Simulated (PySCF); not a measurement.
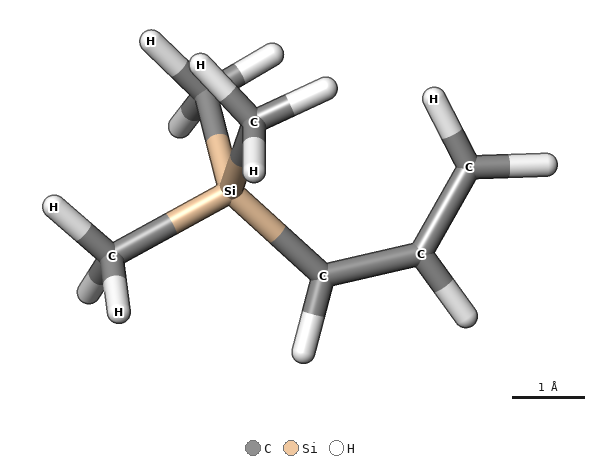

Figure 1. The structure as given in the input (stick view, seen at a tilt).

C₆H₁₃Si (charge −1): NMR shielding calculation

System: C₆H₁₃Si, charge −1.
Method: GIAO PBE0/pcSseg-1 NMR shielding, non-relativistic, gas phase (PySCF 2.14.0).

The geometry comes from this level: PBE0-D3(BJ)/ma-def2-SVP. Figures and captions count atoms from 1; the log counts them from 0 in places.

Input
```
{"job": {"kind": "nmr", "xc": "PBE0", "basis": "pcSseg-1", "pop": false}, "charge": -1, "multiplicity": 1}
C      2.116393     0.623011    -1.763117
C      2.272353     0.083142    -0.501489
C      1.331152    -0.269921     0.495647
Si    -0.466054    -0.071562     0.387259
C     -1.296617    -0.705783     1.983228
C     -1.058152     1.733170     0.163181
C     -1.301681    -1.019489    -1.047819
H      1.132218     0.861717    -2.182915
H      2.984055     0.830436    -2.396260
H      3.325919    -0.105290    -0.226145
H      1.737810    -0.691027     1.424857
H     -0.905541    -0.167419     2.862616
H     -2.390810    -0.566212     1.954177
H     -1.091345    -1.779673     2.126943
H     -0.811457     2.326008     1.059616
H     -2.144745     1.808622    -0.020853
H     -0.527504     2.191426    -0.687494
H     -2.386630    -0.821290    -1.109966
H     -1.148913    -2.104401    -0.923600
H     -0.840504    -0.732880    -2.006934
```

The first line tells a small driver script what to run in PySCF; the rest is the geometry in Å.

Run as:
```bash
OMP_NUM_THREADS=1 python <driver script> task.json out
```

Output
```
coarse grid: 16200 points
cycle   1  E = -525.2912096085  dE =  3.176e-01  |g| = 7.590e-01  |ddm| = 3.914e+00
cycle   2  E = -525.2238322505  dE =  6.738e-02  |g| = 9.132e-01  |ddm| = 2.239e+00
cycle   3  E = -525.4594876791  dE = -2.357e-01  |g| = 8.950e-02  |ddm| = 1.371e+00
cycle   4  E = -525.4610554046  dE = -1.568e-03  |g| = 4.676e-02  |ddm| = 1.418e-01
cycle   5  E = -525.4616352827  dE = -5.799e-04  |g| = 1.036e-02  |ddm| = 5.995e-02
cycle   6  E = -525.4616626854  dE = -2.740e-05  |g| = 2.185e-03  |ddm| = 1.383e-02
cycle   7  E = -525.4616639809  dE = -1.296e-06  |g| = 5.272e-04  |ddm| = 3.211e-03
final grid: 149016 points
cycle   8  E = -525.5028814340  dE = -3.241e-05  |g| = 8.761e-03  |ddm| = 3.179e-02
cycle   9  E = -525.5028749497  dE =  6.484e-06  |g| = 1.010e-02  |ddm| = 1.894e-02
cycle  10  E = -525.5029019296  dE = -2.698e-05  |g| = 6.481e-04  |ddm| = 1.011e-02
cycle  11  E = -525.5029020093  dE = -7.973e-08  |g| = 3.389e-04  |ddm| = 1.051e-03
cycle  12  E = -525.5029020410  dE = -3.167e-08  |g| = 5.333e-05  |ddm| = 4.263e-04
cycle  13  E = -525.5029020417  dE = -6.612e-10  |g| = 2.557e-05  |ddm| = 1.071e-04
```

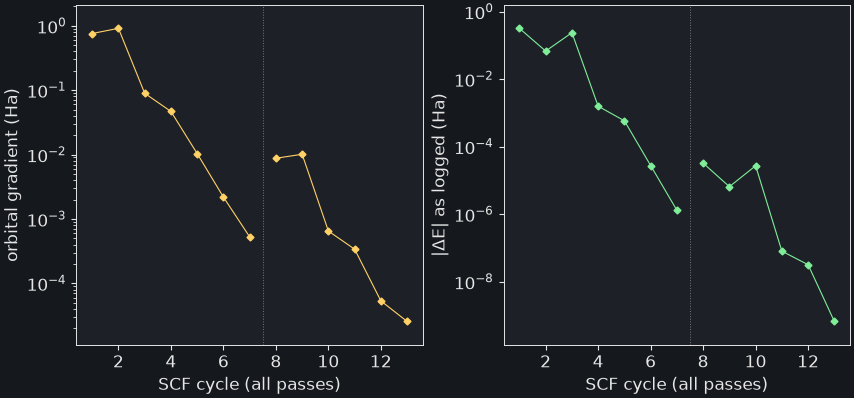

Figure 2. Convergence of the self-consistent field: orbital gradient and size of the energy change against the SCF cycle. The dotted line marks the change from a coarse to the final integration grid. The first 7 cycles use a coarse grid, the final grid takes over at cycle 8, and the field converges after 13 cycles in all.

```
converged SCF energy = -525.5029020417

GIAO shielding tensors (ppm)
atom      isotropic    diamagn.    paramagn.     s11        s22        s33       span
  0 C      122.326     256.666    -134.340     47.159    152.193    167.626    120.466
  1 C       31.812     248.432    -216.620    -97.518     41.086    151.867    249.384
  2 C      145.655     258.959    -113.304     89.017    154.480    193.469    104.452
  3 Si     374.216     880.852    -506.636    354.321    358.324    410.002     55.681
  4 C      182.583     253.759     -71.175    177.706    180.084    189.961     12.255
  5 C      184.489     255.110     -70.621    167.707    187.475    198.284     30.577
  6 C      183.228     255.153     -71.925    166.909    186.639    196.136     29.227
  7 H       28.429      35.582      -7.153     25.430     27.652     32.205      6.775
  8 H       28.908      30.487      -1.579     26.556     26.640     33.529      6.973
  9 H       25.138      29.261      -4.123     22.725     24.571     28.117      5.393
 10 H       30.107      33.759      -3.653     25.868     31.478     32.974      7.107
 11 H       31.573      31.786      -0.213     27.819     29.233     37.665      9.846
 12 H       31.955      31.600       0.355     28.273     29.849     37.744      9.471
 13 H       31.565      31.844      -0.279     27.864     29.169     37.662      9.798
 14 H       32.025      32.278      -0.254     28.740     29.178     38.157      9.416
 15 H       32.098      32.383      -0.285     27.901     30.305     38.088     10.186
 16 H       30.021      32.968      -2.947     24.966     29.447     35.649     10.684
 17 H       32.051      32.441      -0.390     28.035     30.190     37.928      9.893
 18 H       31.933      32.448      -0.515     28.727     29.038     38.035      9.308
 19 H       30.076      33.135      -3.059     25.136     29.448     35.645     10.509
```

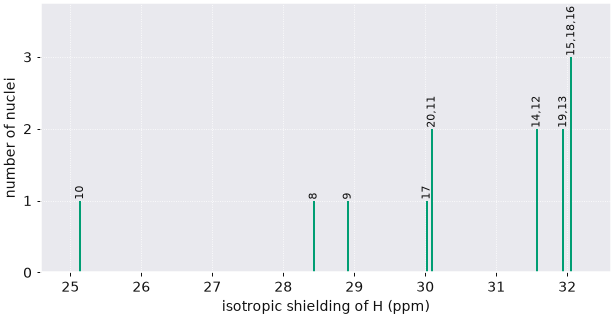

Figure 3. Isotropic shieldings of the hydrogen nuclei in this fixed geometry, labelled by atom number; shielding grows to the right, so chemical shift grows to the left. The least shielded is H10 (25.1 ppm), the most shielded H16 (32.1 ppm).

Summary

```json
{"quantity": "outcome", "value": "converged"}
{"quantity": "total energy", "value": "−525.502902 hartree"}
{"quantity": "HOMO", "value": "0.77 eV"}
{"quantity": "LUMO", "value": "4.88 eV"}
{"quantity": "isotropic shielding, C", "value": "31.8 to 184.5 ppm"}
{"quantity": "isotropic shielding, Si", "value": "374.2 ppm"}
{"quantity": "isotropic shielding, H", "value": "25.1 to 32.1 ppm"}
{"quantity": "hardware", "value": "1 CPU thread, shared host"}
{"quantity": "wall time", "value": "20 s"}
{"quantity": "peak memory", "value": "1.3 GiB"}
```

Notes

The highest filled orbital lies above zero: either the extra electron isn't bound at this level, or the self-interaction error of the functional lifts the level.

Hardware used: one thread of Arm Neoverse V2. The machine was shared with other jobs.
